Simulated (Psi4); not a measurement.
# CH3Cu (SMILES [CH3][Cu]): r2SCAN/aug-cc-pVTZ (density fitting, sweep point 2)

Aim: the vertical singlet–triplet gap of CH3Cu at r2SCAN/aug-cc-pVTZ (density fitting, sweep point 2), from 2 runs. 

Program for the calculation: Psi4 1.11.

**1. Starting point**

CH3Cu: 5 atoms, total charge 0, spin state singlet. As SMILES, `[CH3][Cu]`. Geometry: relaxed at PBE0-D4/def2-TZVP.

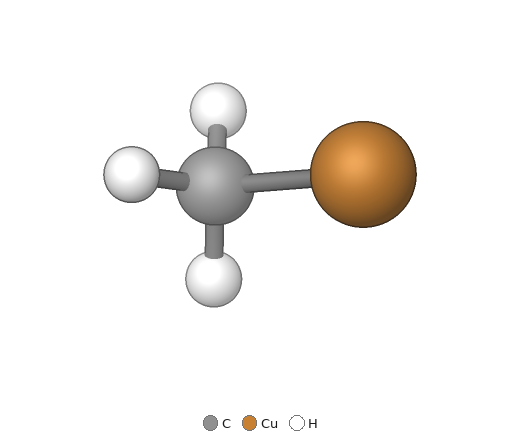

Viewed from a chosen angle; carbon grey, copper orange, hydrogen white.

**2. A single-point energy at r2SCAN/aug-cc-pVTZ (density fitting, sweep point 2)**

job.in

```
memory 1600 mb

molecule {
  0 1
  C     -0.150500    -0.011200    -0.063800
  Cu     1.645400    -0.050900     0.557400
  H     -0.698700    -0.835400     0.396000
  H     -0.148200    -0.119400    -1.149800
  H     -0.598100     0.943200     0.218900
  symmetry c1
}

set {
  puream               true
  scf_type             df
  dft_radial_points    99
  dft_spherical_points 590
}

energy('r2scan/aug-cc-pVTZ')
```

Run with:

```sh
psi4 job.in job.out -n 1
```

job.out:

```text
[...]
  Running in c1 symmetry.
[...]
  Nuclear repulsion =   76.642778435516746
[...]
  Multiplicity = 1
[...]
  Nalpha       = 19
  Nbeta        = 19
[...]
    Number of basis functions: 208
[...]
   @DF-RKS iter   1: -1676.95793909714871    9.88671e-01   2.29143e-02 DIIS/ADIIS
[...]
   @DF-RKS iter  13: -1680.42702048183605   -1.25008e-08   2.11413e-07 DIIS
[...]
    Orbital Energies [Eh]
    ---------------------
    Doubly Occupied:
       1A   -322.460896     2A    -38.624236     3A    -33.802310
       4A    -33.799753     5A    -33.799753     6A    -10.013440
       7A     -4.242596     8A     -2.727281     9A     -2.717766
      10A     -2.717766    11A     -0.628368    12A     -0.355662
      13A     -0.355644    14A     -0.274483    15A     -0.213237
      16A     -0.213236    17A     -0.209717    18A     -0.209717
      19A     -0.191167
[...]
  @DF-RKS Final Energy: -1680.42702048183605
   => Energetics <=
    Nuclear Repulsion Energy =             76.6427784355167461
    One-Electron Energy =               -2493.1454432821747105
    Two-Electron Energy =                 809.7358690654563134
    DFT Exchange-Correlation Energy =     -73.6602247006345721
    Empirical Dispersion Energy =           0.0000000000000000
    VV10 Nonlocal Energy =                  0.0000000000000000
    Total Energy =                      -1680.4270204818360526
[...]
 Multipole Moments:
 ------------------------------------------------------------------------------------
     Multipole            Electronic (a.u.)      Nuclear  (a.u.)        Total (a.u.)
 ------------------------------------------------------------------------------------
 L = 1.  Multiply by 2.5417464519 to convert [e a0] to [Debye]
 Dipole X            :          7.2505518           -6.6445977            0.6059540
 Dipole Y            :         -0.1602932            0.1469212           -0.0133720
 Dipole Z            :          2.5078312           -2.2982148            0.2096164
 Magnitude           :                                                    0.6413253
[...]
```

Wall time 89 s (1 thread of Intel Xeon Platinum 8488C (Sapphire Rapids), shared host); peak memory 1.9 GiB.

**3. The triplet**

ch3cu.in

```
memory 1600 mb

molecule system {
  0 3
  C     -0.150500    -0.011200    -0.063800
  Cu     1.645400    -0.050900     0.557400
  H     -0.698700    -0.835400     0.396000
  H     -0.148200    -0.119400    -1.149800
  H     -0.598100     0.943200     0.218900
  symmetry c1
}

set {
  basis aug-cc-pVTZ
  reference uks
  puream true
  scf_type df
  dft_radial_points 99
  dft_spherical_points 590
  maxiter 150
}

e_tot = energy('r2scan')
```

Run with:

```sh
psi4 -n 1 ch3cu.in ch3cu.out
```

ch3cu.out:

```text
[...]
  Running in c1 symmetry.
[...]
  Nuclear repulsion =   76.642778435516746
[...]
  Multiplicity = 3
[...]
  Nalpha       = 20
  Nbeta        = 18
[...]
    Number of basis functions: 208
[...]
   @DF-UKS iter   1: -1676.79659957390959    1.15001e+00   2.30209e-02 ADIIS/DIIS
[...]
   @DF-UKS iter  17: -1680.35236594173307   -9.80453e-08   5.43938e-07 DIIS
[...]
   @S^2 Observed:                2.005402547E+00
[...]
    Orbital Energies [Eh]
    ---------------------
    Alpha Occupied:
       1A   -322.539548     2A    -38.713145     3A    -33.902300
       4A    -33.880539     5A    -33.880528     6A    -10.034436
       7A     -4.335544     8A     -2.839192     9A     -2.799518
      10A     -2.799497    11A     -0.667507    12A     -0.389879
      13A     -0.389863    14A     -0.357321    15A     -0.290611
      16A     -0.290604    17A     -0.286831    18A     -0.286831
      19A     -0.271349    20A     -0.141057
    Alpha Virtual:
      21A     -0.031356    22A     -0.031348    23A      0.003402
      24A      0.038150    25A      0.038153    26A      0.038680
[...]
  @DF-UKS Final Energy: -1680.35236594173307
   => Energetics <=
    Nuclear Repulsion Energy =             76.6427784355167461
    One-Electron Energy =               -2490.6667206547549540
    Two-Electron Energy =                 807.2959822574032387
    DFT Exchange-Correlation Energy =     -73.6244059798981709
    Empirical Dispersion Energy =           0.0000000000000000
    VV10 Nonlocal Energy =                  0.0000000000000000
    Total Energy =                      -1680.3523659417330691
[...]
 Multipole Moments:
 ------------------------------------------------------------------------------------
     Multipole            Electronic (a.u.)      Nuclear  (a.u.)        Total (a.u.)
 ------------------------------------------------------------------------------------
 L = 1.  Multiply by 2.5417464519 to convert [e a0] to [Debye]
 Dipole X            :          6.0735061           -6.6445977           -0.5710916
 Dipole Y            :         -0.1342193            0.1469212            0.0127019
 Dipole Z            :          2.1005425           -2.2982148           -0.1976724
 Magnitude           :                                                    0.6044678
[...]
```

Run time: 2.9 min. Hardware: 1 thread of Intel Xeon Platinum 8488C (Sapphire Rapids), shared host; peak memory 1.9 GiB.

**4. Summary of results**

Level: r2SCAN/aug-cc-pVTZ (density fitting, sweep point 2).

| quantity | value |
| --- | --- |
| singlet: total energy | -1680.42702 Eh |
| singlet: dipole moment | 1.63 D |
| singlet: HOMO energy | -5.20 eV |
| singlet: LUMO energy | -2.38 eV |
| singlet: HOMO–LUMO gap | 2.82 eV |
| triplet: total energy | -1680.35237 Eh |
| triplet: dipole moment | 1.54 D |
| triplet: HOMO energy (highest over α and β) | -3.84 eV |
| triplet: ⟨S²⟩ | 2.005 |
| vertical energy of the triplet above the singlet | 2.031 eV |

What this shows: At this shape the triplet lies 2.03 eV (196 kJ/mol) above the singlet.
